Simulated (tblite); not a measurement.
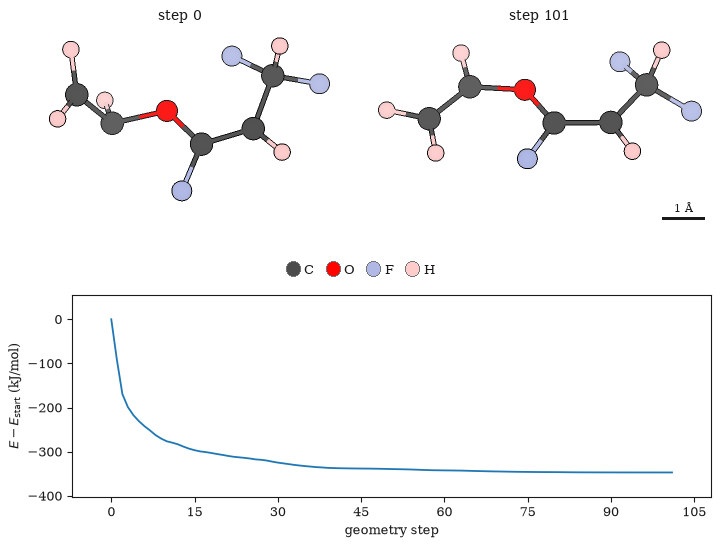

First and last geometry of a relaxation of C₅H₅F₃O (charge +1, multiplicity 2), with the history of the run. Style: ball-and-stick. Shown at a tilt.

The calculation used GFN2-xTB geometry optimisation, gas phase in tblite 0.8.0. 

Read the history and describe the run.

Answer. It converged. After 101 geometry steps the energy has fallen by 347.0 kJ/mol. The atom that moves furthest after the best rigid fit is an H atom (1.85 Å). By element the largest moves are H 1.85 Å, C 0.95 Å, F 0.94 Å, O 0.55 Å. Among the contacts that change: C–C 1.515 → 1.351 Å, C–O 1.389 → 1.302 Å, C–O 1.396 → 1.342 Å, C–C 1.316 → 1.365 Å. Among the angles between lasting bonds that change: C–C–O 105.1° → 129.0°, C–C–H 106.6° → 122.0°, C–C–C 118.5° → 124.8°. The run took 0.49 s on 1 thread of Arm Neoverse V2, on a shared host.
